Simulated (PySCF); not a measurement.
C4H9BO3 (SMILES COB(O)OC1CC1)

```xyz
17

C     2.3357    0.8616    0.6480
O     1.0566    0.3814    0.3266
B     0.8605   -0.7549   -0.3942
O     1.9255   -1.4747   -0.8545
O    -0.3938   -1.2087   -0.6732
C    -1.6166   -0.6607   -0.3067
C    -1.8653    0.0024    1.0095
C    -1.8833    0.8087   -0.2671
H     2.3946    1.0396    1.7333
H     2.5142    1.8209    0.1356
H     3.1262    0.1535    0.3580
H     1.6257   -2.2545   -1.3314
H    -2.4222   -1.2924   -0.6919
H    -1.0049    0.1603    1.6627
H    -2.8068   -0.2134    1.5223
H    -1.0306    1.4726   -0.4222
H    -2.8353    1.1726   -0.6634
```

Geometry: PBE0-D3(BJ)/def2-SVP.

Theory: PBE0/pcSseg-1, SCF density, gas phase, non-relativistic (PySCF 2.14.0).

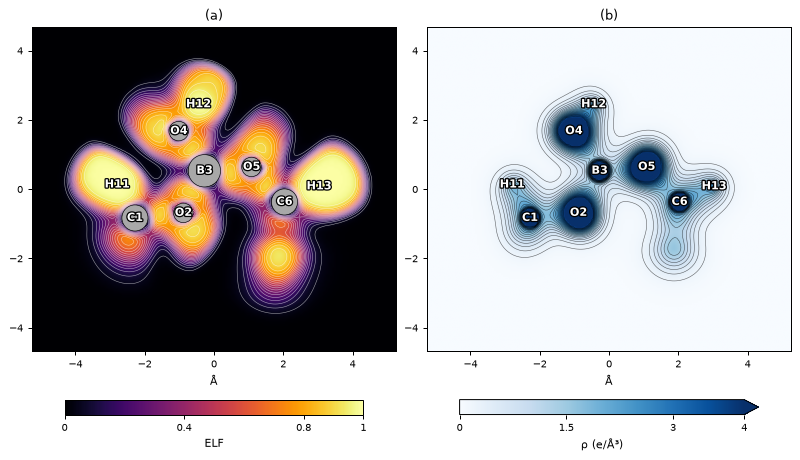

Figure 1. (a) electron localisation function; (b) total electron density on the plane of atoms O2, B3 and O5. Grey discs cover the atomic cores in the ELF map.

> What do the fields say about this system?

The plane passes through C, O, B and H nuclei.
B–O (1.36 Å): ρ is about 2.1 e/Å³ halfway; the ELF peaks at about 0.90 between the atoms; a polar covalent bond.
C–O (1.39 Å): ρ is about 2.1 e/Å³ halfway, with its minimum of 1.8 e/Å³ about 0.5 Å from C; the ELF peaks at about 0.90 between the atoms; a polar covalent bond.
O–H (0.96 Å): ρ is about 3.7 e/Å³ halfway; the ELF climbs to about 1 towards the hydrogen, as it does in any bond to H: an ordinary covalent bond to hydrogen.
C–H (1.10 Å): ρ is about 2 e/Å³ halfway; the ELF climbs to about 1 towards the hydrogen; a covalent bond by its length.
The ELF also peaks beside O2, O5 and O4, away from the bonds: lone-pair regions.

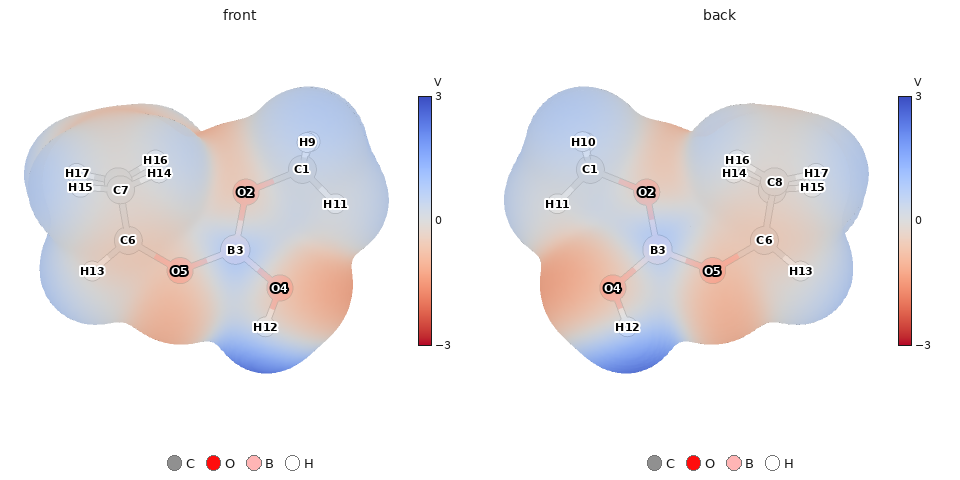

Figure 2. The molecular electrostatic potential painted on the density surface at 0.002 e/bohr³, seen from the front and from behind; the colour scale runs from red (negative) to blue (positive).

> Describe the electrostatic potential map.

The most negative region (about −1.2 V, or −28 kcal/mol for a unit charge) lies over O4, the most positive (about +2.2 V, or +51 kcal/mol for a unit charge) over H12. O4 is a likely acceptor of a hydrogen bond.

> What dipole moment does the calculation give?

Its dipole moment is 0.07 D.

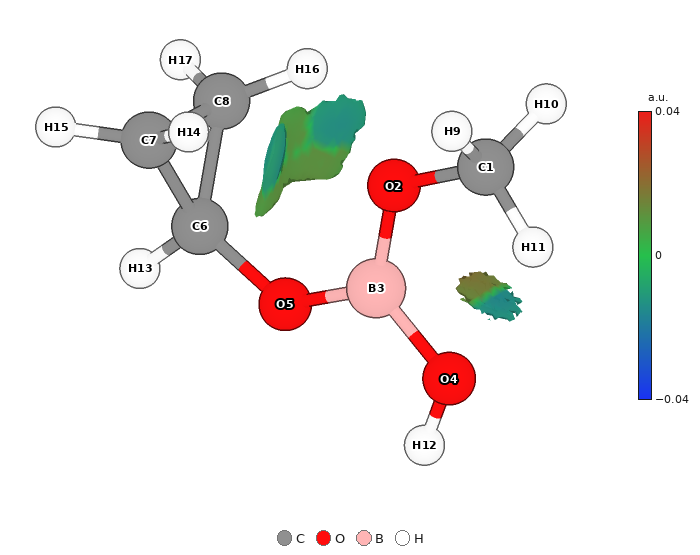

Figure 3. Non-covalent interaction (NCI) plot: the surface where the reduced density gradient is 0.5, for densities under 0.05 a.u., coloured by sign(λ₂)ρ; seen at a tilt.

> Identify the weak interactions.

Between H14 and C7 on one side and O2 on the other: a weak contact, attractive (blue-green) on one side and crowded (olive to red) on the other; between H11 and C1 on one side and O4 and B3 on the other: a weak contact, attractive (blue-green) on one side and crowded (olive to red) on the other.

Timing: the PBE0/pcSseg-1 NMR shielding run behind this (17 atoms in its input) took 30 s of wall time on one thread of Arm Neoverse V1, with a peak memory of 1 GiB. The host was shared with other jobs, which can slow a run.
